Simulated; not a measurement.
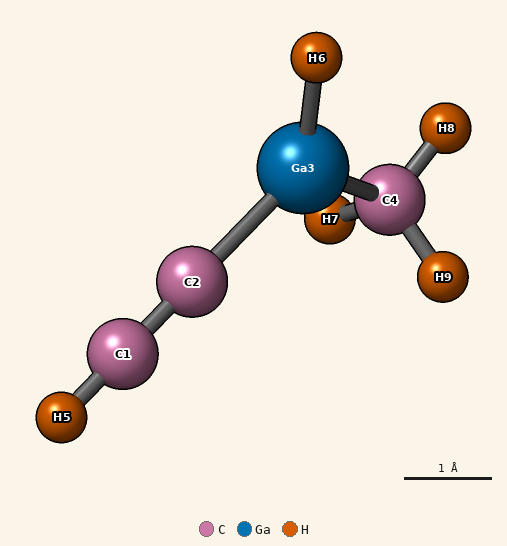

The structure as given in the input (ball-and-stick view, seen at a tilt; atoms are numbered from 1 in the order of the input). Sticks mark near contacts. Bond lengths as drawn: C–C 1.21 Å, C–Ga 1.93 to 1.96 Å, C–H 1.07 to 1.09 Å and Ga–H 1.56 Å.

# Geometry relaxation, with input and output: C₃H₅Ga

- system: C₃H₅Ga, SMILES C#[C][GaH][CH3]
- method: HF/3-21G, RHF

The geometry comes from this level: PBE0-D4/def2-TZVP. Figures and captions count atoms from 1; the log counts them from 0 in places.

### The program's output
```
The last accepted step is kept in runs//last_step.txt (removed where the run ends without a failure and the disk answers)
Functional definition: HF
  name "HF"
  exchange = exact_x
  correlation = 0
743 factors; integrals over basis functions are off by at most 5.7e-4 eV
mean field evaluation 1: about -55228.7762 eV, gradient 2.7e1 eV
mean field evaluation 2: about -55228.9510 eV, gradient 2.6e1 eV
mean field evaluation 4: about -55230.9031 eV, gradient 3.4e0 eV
mean field evaluation 8: about -55230.9407 eV, gradient 3.1e-4 eV
mean field -55230.94072328 eV, -2029.6996347041 hartree, gradient 5.1e-5 eV, S^2 0.000000; 0 other end points of the search recorded, 0 dependent functions left out
the calculation of the forces begins
reference -55230.94072328 eV, -2029.6996347041 hartree; 27, 27 occupied and 33, 33 virtual orbitals, 743 factors
relax step   1: F+E_penalty+E_count = -55230.94072328 eV  Δ(F+E_penalty+E_count) = +0.000e0 eV  max|allowed force component| = 1.350e0 eV/Å  Δτ_max = 0.0000 Å  (37 SCF iters, accepted)
these checks for a lower state are left out or cut short: starts, cluster_reference, orbital_swaps, neighbouring_geometries, increment
743 factors; integrals over basis functions are off by at most 5.7e-4 eV
mean field evaluation 16: about -55230.9635 eV, gradient 1.3e-2 eV
mean field -55230.96353803 eV, -2029.7004731311 hartree, gradient 1.3e-5 eV, S^2 0.000000; 0 other end points of the search recorded, 0 dependent functions left out
[... from here on the field's lines of each further geometry are left out, up to the last ...]
relax step   2: F+E_penalty+E_count = -55230.96353803 eV  Δ(F+E_penalty+E_count) = -2.281e-2 eV  max|allowed force component| = 2.562e-1 eV/Å  Δτ_max = 0.0272 Å  (38 SCF iters, accepted)
relax step   3: F+E_penalty+E_count = -55230.96451712 eV  Δ(F+E_penalty+E_count) = -9.791e-4 eV  max|allowed force component| = 3.096e-2 eV/Å  Δτ_max = 0.0129 Å  (39 SCF iters, accepted)
relax step   4: F+E_penalty+E_count = -55230.96462470 eV  Δ(F+E_penalty+E_count) = -1.076e-4 eV  max|allowed force component| = 1.998e-2 eV/Å  Δτ_max = 0.0133 Å  (39 SCF iters, accepted)
relax step   5: F+E_penalty+E_count = -55230.96468056 eV  Δ(F+E_penalty+E_count) = -5.587e-5 eV  max|allowed force component| = 4.377e-3 eV/Å  Δτ_max = 0.0077 Å  (38 SCF iters, accepted)
relax step   6: F+E_penalty+E_count = -55230.96469986 eV  Δ(F+E_penalty+E_count) = -1.930e-5 eV  max|allowed force component| = 4.508e-3 eV/Å  Δτ_max = 0.0093 Å  (39 SCF iters, accepted)
relax step   7: F+E_penalty+E_count = -55230.96471778 eV  Δ(F+E_penalty+E_count) = -1.792e-5 eV  max|allowed force component| = 1.011e-2 eV/Å  Δτ_max = 0.0191 Å  (39 SCF iters, accepted)
relax step   8: F+E_penalty+E_count = -55230.96472061 eV  Δ(F+E_penalty+E_count) = -2.830e-6 eV  max|allowed force component| = 1.166e-2 eV/Å  Δτ_max = 0.0072 Å  (37 SCF iters, accepted)
relax step   9: F+E_penalty+E_count = -55230.96473003 eV  Δ(F+E_penalty+E_count) = -9.420e-6 eV  max|allowed force component| = 7.835e-3 eV/Å  Δτ_max = 0.0039 Å  (39 SCF iters, accepted)
relax step  10: F+E_penalty+E_count = -55230.96473730 eV  Δ(F+E_penalty+E_count) = -7.273e-6 eV  max|allowed force component| = 4.608e-3 eV/Å  Δτ_max = 0.0014 Å  (38 SCF iters, accepted)
relax step  11: F+E_penalty+E_count = -55230.96473893 eV  Δ(F+E_penalty+E_count) = -1.632e-6 eV  max|allowed force component| = 7.233e-4 eV/Å  Δτ_max = 0.0010 Å  (37 SCF iters, accepted)
relax step  12: F+E_penalty+E_count = -55230.96473980 eV  Δ(F+E_penalty+E_count) = -8.703e-7 eV  max|allowed force component| = 5.067e-4 eV/Å  Δτ_max = 0.0038 Å  (37 SCF iters, accepted)
the calculation of the forces begins
reference -55230.96473996 eV, -2029.7005173011 hartree; 27, 27 occupied and 33, 33 virtual orbitals, 743 factors
relax step  13: F+E_penalty+E_count = -55230.96473996 eV  Δ(F+E_penalty+E_count) = -1.584e-7 eV  max|allowed force component| = 2.703e-4 eV/Å  Δτ_max = 0.0022 Å  (38 SCF iters, accepted)
743 factors; integrals over basis functions are off by at most 5.7e-4 eV
mean field evaluation 128: about -55230.9647 eV, gradient 1.3e-5 eV
```

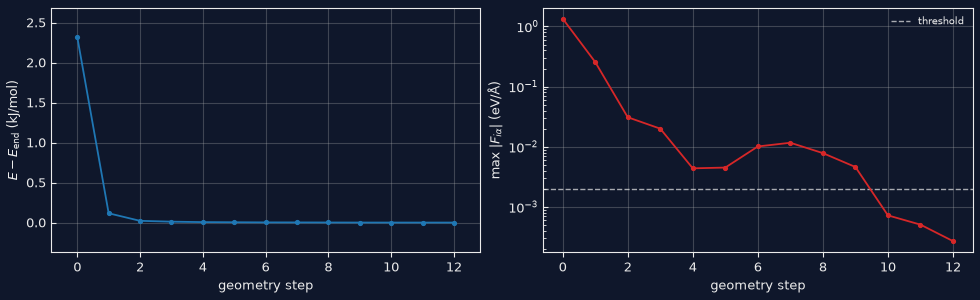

Progress of the relaxation, step by step (the first geometry is step 0 here and step 1 in the log).

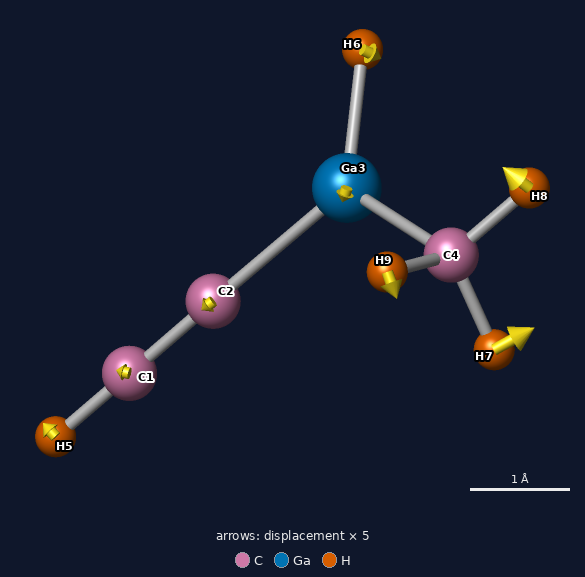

The starting structure with the displacements as yellow arrows, magnified 5 times (ball-and-stick view, seen at a tilt). The two geometries are laid on each other by the best rigid fit. The atom that moves furthest after the best rigid fit is H7 (0.096 Å). By element the largest moves are H 0.096 Å, Ga 0.033 Å, C 0.031 Å. Distances before and after: Ga3–H6 1.564 → 1.583 Å, C1–H5 1.066 → 1.051 Å, Ga3–C4 1.958 → 1.970 Å, C1–C2 1.210 → 1.198 Å. Among the angles that change: C4–Ga3–H6 125.5° → 123.4°. The energy falls by 2.32 kJ/mol in 12 geometry steps. Largest force component: 1.4 eV/Å at the start, 0.00027 eV/Å at the end. (Atoms are counted from 1 in the order of the input.)

```
mean field -55230.96473996 eV, -2029.7005173011 hartree, gradient 1.3e-5 eV, S^2 0.000000; 1 other end points of the search recorded, 0 dependent functions left out
the calculation of the forces begins
reference -55230.96473996 eV, -2029.7005173011 hartree; 27, 27 occupied and 33, 33 virtual orbitals, 743 factors
Total energy: -55230.96473996 eV, -2029.7005173011 hartree
Atom 0 at     1.501507     0.840081    -2.156294 Å, force     0.000029    -0.000114    -0.000270 eV/Å
Atom 1 at     0.959961     0.747473    -1.092241 Å, force    -0.000005     0.000063     0.000118 eV/Å
Atom 2 at     0.088315     0.598285     0.620212 Å, force    -0.000081    -0.000116     0.000010 eV/Å
Atom 3 at    -1.044197    -0.976872     0.965268 Å, force    -0.000002    -0.000053    -0.000044 eV/Å
Atom 4 at     1.976531     0.920808    -3.090344 Å, force    -0.000028     0.000051     0.000168 eV/Å
Atom 5 at     0.321867     1.752378     1.677606 Å, force     0.000009     0.000022     0.000019 eV/Å
Atom 6 at    -0.469568    -1.895043     0.874232 Å, force    -0.000005     0.000074     0.000012 eV/Å
Atom 7 at    -1.479462    -0.950040     1.958002 Å, force     0.000048     0.000047    -0.000044 eV/Å
Atom 8 at    -1.854855    -1.037170     0.243659 Å, force     0.000035     0.000026     0.000031 eV/Å
Dipole moment:    -0.039550    -0.097561    -0.045859 e Å
```

### Trajectory as extended XYZ (Å, eV, eV/Å), 12 of the 13 frames kept, from step=1 to step=13
```
9
Properties=species:S:1:pos:R:3:forces:R:3 step=1 energy=-55230.94072
C     1.4987    0.8168   -2.1387   -0.3228   0.0041   0.6917
C     0.9500    0.7452   -1.0628    0.6453   0.0232  -1.3500
Ga    0.0688    0.6112    0.6437    0.1199   0.0515  -0.1505
C    -1.0361   -0.9725    0.9664   -0.1474  -0.2038  -0.0289
H     1.9837    0.8831   -3.0861   -0.2949  -0.0492   0.5648
H     0.2926    1.7831    1.6555   -0.0011   0.1584   0.2027
H    -0.4514   -1.8772    0.7821   -0.1822   0.1361   0.1040
H    -1.4352   -1.0063    1.9800    0.0651  -0.0541  -0.2411
H    -1.8710   -0.9835    0.2600    0.1181  -0.0662   0.2073
9
Properties=species:S:1:pos:R:3:forces:R:3 step=2 energy=-55230.96354
C     1.5042    0.8227   -2.1452    0.1447   0.0423  -0.2562
C     0.9601    0.7458   -1.0827   -0.0853  -0.0143   0.1720
Ga    0.0801    0.6136    0.6283    0.0145  -0.0105  -0.0696
C    -1.0364   -0.9717    0.9629   -0.0728  -0.1157  -0.0307
H     1.9845    0.8926   -3.0805   -0.0598  -0.0166   0.1058
H     0.2884    1.7814    1.6705    0.0079   0.0270   0.0297
H    -0.4696   -1.8864    0.8001   -0.0094   0.0469   0.0213
H    -1.4316   -0.9958    1.9727    0.0179   0.0189  -0.0098
H    -1.8796   -1.0023    0.2740    0.0422   0.0220   0.0376
9
Properties=species:S:1:pos:R:3:forces:R:3 step=3 energy=-55230.96452
C     1.5093    0.8289   -2.1496    0.0107   0.0177   0.0003
C     0.9621    0.7468   -1.0877   -0.0193  -0.0119   0.0187
Ga    0.0787    0.6082    0.6203    0.0151   0.0039  -0.0118
C    -1.0403   -0.9757    0.9647   -0.0217  -0.0310  -0.0153
H     1.9898    0.9022   -3.0811    0.0028  -0.0047  -0.0113
H     0.2905    1.7751    1.6674    0.0002   0.0032   0.0032
H    -0.4744   -1.8911    0.8111   -0.0009   0.0108   0.0057
H    -1.4315   -0.9868    1.9759    0.0053   0.0099   0.0023
H    -1.8840   -1.0076    0.2791    0.0077   0.0020   0.0083
9
Properties=species:S:1:pos:R:3:forces:R:3 step=4 energy=-55230.96463
C     1.5107    0.8343   -2.1514   -0.0068  -0.0150  -0.0089
C     0.9610    0.7446   -1.0912    0.0127   0.0200   0.0074
Ga    0.0802    0.6037    0.6171   -0.0075  -0.0054  -0.0074
C    -1.0428   -0.9774    0.9652    0.0004   0.0010   0.0088
H     1.9921    0.9108   -3.0824    0.0016   0.0045   0.0015
H     0.2956    1.7694    1.6658    0.0012  -0.0033  -0.0018
H    -0.4765   -1.8941    0.8239    0.0010  -0.0010   0.0029
H    -1.4362   -0.9760    1.9756   -0.0027  -0.0044  -0.0006
H    -1.8840   -1.0153    0.2776    0.0000   0.0036  -0.0018
9
Properties=species:S:1:pos:R:3:forces:R:3 step=5 energy=-55230.96468
C     1.5096    0.8351   -2.1525   -0.0003  -0.0004  -0.0006
C     0.9617    0.7462   -1.0913    0.0001   0.0004   0.0005
Ga    0.0810    0.6026    0.6169    0.0024   0.0044   0.0010
C    -1.0431   -0.9775    0.9657   -0.0014  -0.0019   0.0005
H     1.9901    0.9124   -3.0840    0.0000   0.0003  -0.0003
H     0.2993    1.7667    1.6671   -0.0007  -0.0031  -0.0015
H    -0.4757   -1.8947    0.8316    0.0001   0.0000   0.0008
H    -1.4428   -0.9728    1.9736   -0.0006   0.0005   0.0000
H    -1.8800   -1.0181    0.2730    0.0004  -0.0002  -0.0005
9
Properties=species:S:1:pos:R:3:forces:R:3 step=6 energy=-55230.96470
C     1.5083    0.8363   -2.1537    0.0000   0.0026   0.0041
C     0.9618    0.7468   -1.0919   -0.0012  -0.0033  -0.0045
Ga    0.0825    0.6015    0.6170    0.0022   0.0025   0.0042
C    -1.0434   -0.9776    0.9659   -0.0015  -0.0007  -0.0014
H     1.9879    0.9147   -3.0857   -0.0010  -0.0008   0.0004
H     0.3033    1.7630    1.6691    0.0004  -0.0002  -0.0013
H    -0.4747   -1.8953    0.8408   -0.0013   0.0011   0.0001
H    -1.4502   -0.9677    1.9711    0.0010   0.0009  -0.0022
H    -1.8754   -1.0219    0.2675    0.0014  -0.0020   0.0006
9
Properties=species:S:1:pos:R:3:forces:R:3 step=8 energy=-55230.96472
C     1.5037    0.8392   -2.1559    0.0028   0.0024  -0.0004
C     0.9604    0.7475   -1.0927   -0.0041   0.0002  -0.0032
Ga    0.0856    0.5997    0.6183    0.0068  -0.0084   0.0059
C    -1.0441   -0.9772    0.9655   -0.0088  -0.0007   0.0015
H     1.9807    0.9196   -3.0891   -0.0020  -0.0016   0.0024
H     0.3172    1.7544    1.6754   -0.0019   0.0028  -0.0014
H    -0.4708   -1.8955    0.8653   -0.0048   0.0090   0.0001
H    -1.4710   -0.9544    1.9624    0.0046  -0.0013  -0.0117
H    -1.8615   -1.0335    0.2507    0.0074  -0.0025   0.0068
9
Properties=species:S:1:pos:R:3:forces:R:3 step=9 energy=-55230.96473
C     1.5028    0.8392   -2.1561    0.0041   0.0008  -0.0074
C     0.9605    0.7470   -1.0925   -0.0003   0.0018   0.0060
Ga    0.0879    0.5988    0.6196   -0.0065  -0.0017   0.0005
C    -1.0439   -0.9767    0.9655   -0.0044  -0.0068   0.0007
H     1.9787    0.9199   -3.0898   -0.0027  -0.0010   0.0039
H     0.3174    1.7539    1.6767    0.0035   0.0017  -0.0017
H    -0.4704   -1.8951    0.8680   -0.0040   0.0041   0.0010
H    -1.4741   -0.9531    1.9608    0.0042   0.0005  -0.0078
H    -1.8588   -1.0340    0.2480    0.0062   0.0007   0.0046
9
Properties=species:S:1:pos:R:3:forces:R:3 step=10 energy=-55230.96474
C     1.5027    0.8393   -2.1558    0.0025   0.0014  -0.0030
C     0.9603    0.7472   -1.0921   -0.0006  -0.0004   0.0010
Ga    0.0874    0.5989    0.6197   -0.0012  -0.0003  -0.0004
C    -1.0440   -0.9770    0.9654   -0.0039  -0.0037   0.0013
H     1.9787    0.9198   -3.0894   -0.0015  -0.0009   0.0019
H     0.3183    1.7546    1.6759    0.0004  -0.0001   0.0003
H    -0.4705   -1.8953    0.8678   -0.0018   0.0034   0.0006
H    -1.4739   -0.9534    1.9607    0.0022  -0.0001  -0.0046
H    -1.8589   -1.0342    0.2480    0.0040   0.0006   0.0030
9
Properties=species:S:1:pos:R:3:forces:R:3 step=11 energy=-55230.96474
C     1.5026    0.8394   -2.1558    0.0001   0.0001   0.0000
C     0.9602    0.7473   -1.0921   -0.0001   0.0000   0.0001
Ga    0.0874    0.5989    0.6198    0.0000   0.0000   0.0001
C    -1.0441   -0.9770    0.9653    0.0005   0.0007  -0.0001
H     1.9783    0.9197   -3.0895   -0.0001  -0.0001   0.0000
H     0.3189    1.7542    1.6762    0.0000  -0.0002  -0.0002
H    -0.4703   -1.8951    0.8686   -0.0001  -0.0002   0.0001
H    -1.4747   -0.9530    1.9602   -0.0002  -0.0001   0.0000
H    -1.8582   -1.0346    0.2474   -0.0001  -0.0002  -0.0001
9
Properties=species:S:1:pos:R:3:forces:R:3 step=12 energy=-55230.96474
C     1.5019    0.8398   -2.1561   -0.0003  -0.0001   0.0005
C     0.9600    0.7474   -1.0922    0.0001   0.0001  -0.0002
Ga    0.0879    0.5985    0.6201    0.0000  -0.0002   0.0000
C    -1.0442   -0.9769    0.9653    0.0004   0.0005   0.0000
H     1.9772    0.9204   -3.0900    0.0002   0.0001  -0.0003
H     0.3208    1.7531    1.6771   -0.0001  -0.0001   0.0000
H    -0.4698   -1.8950    0.8722   -0.0003   0.0001   0.0001
H    -1.4777   -0.9511    1.9588    0.0000  -0.0002  -0.0003
H    -1.8561   -1.0362    0.2450    0.0001  -0.0002   0.0002
9
Properties=species:S:1:pos:R:3:forces:R:3 step=13 energy=-55230.96474
C     1.5015    0.8401   -2.1563    0.0000  -0.0001  -0.0003
C     0.9600    0.7475   -1.0922    0.0000   0.0001   0.0001
Ga    0.0883    0.5983    0.6202   -0.0001  -0.0001   0.0000
C    -1.0442   -0.9769    0.9653    0.0000  -0.0001   0.0000
H     1.9765    0.9208   -3.0903    0.0000   0.0001   0.0002
H     0.3219    1.7524    1.6776    0.0000   0.0000   0.0000
H    -0.4696   -1.8950    0.8742    0.0000   0.0001   0.0000
H    -1.4795   -0.9500    1.9580    0.0000   0.0000   0.0000
H    -1.8549   -1.0372    0.2437    0.0000   0.0000   0.0000
```

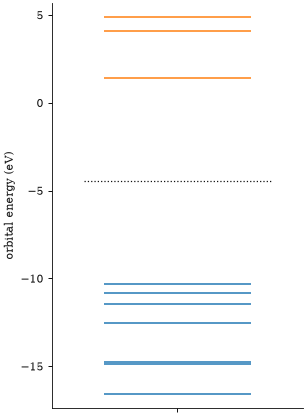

Orbital energies near the frontier; the dotted line parts filled from empty levels, and levels within 0.02 eV of each other stand side by side. Highest filled −10.34 eV, lowest empty 1.43 eV, 11.77 eV apart.

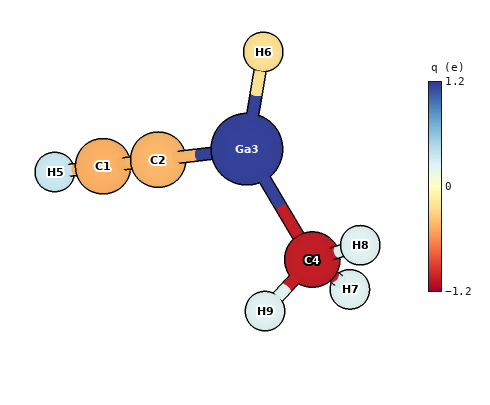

Mulliken charges, as the colour of each atom (ball-and-stick view, seen at a tilt; atoms are numbered from 1 in the order of the input; Mulliken charges depend strongly on the basis). By element: C −1.04 to −0.42, Ga +1.14 and H −0.21 to +0.32 e.

This output came from the following input.

### Input
```yaml
crystal:
  periodic: [false, false, false]
  atoms:
    - symbol: C
      position_ang: [1.498700, 0.816800, -2.138700]
    - symbol: C
      position_ang: [0.950000, 0.745200, -1.062800]
    - symbol: Ga
      position_ang: [0.068800, 0.611200, 0.643700]
    - symbol: C
      position_ang: [-1.036100, -0.972500, 0.966400]
    - symbol: H
      position_ang: [1.983700, 0.883100, -3.086100]
    - symbol: H
      position_ang: [0.292600, 1.783100, 1.655500]
    - symbol: H
      position_ang: [-0.451400, -1.877200, 0.782100]
    - symbol: H
      position_ang: [-1.435200, -1.006300, 1.980000]
    - symbol: H
      position_ang: [-1.871000, -0.983500, 0.260000]
basis:
  gaussian: {orbitals: 3-21G.json}
total_charge: 0
hamiltonian: {xc: hf}
relax: {f_tol: 0.002}
output: {orbitals: {seedname: orbitals}}
```

Run as:
```bash
dft run job.yaml --threads 1 --pin off --max-ram 3480MiB --events-out events.jsonl --progress --plain --runs-dir runs
```

### Results in brief

```tsv
quantity	value
outcome	converged
total energy	−2029.700517 hartree
basis functions	60
largest force	0.000 eV/Å
SCF solution under orbital rotations	stable
HOMO	−10.34 eV
LUMO	1.43 eV
dipole moment	0.55 D
hardware	1 thread of Arm Neoverse V2, 24 GiB of memory available, shared host
wall time	11 s
peak memory	0.11 GiB
```
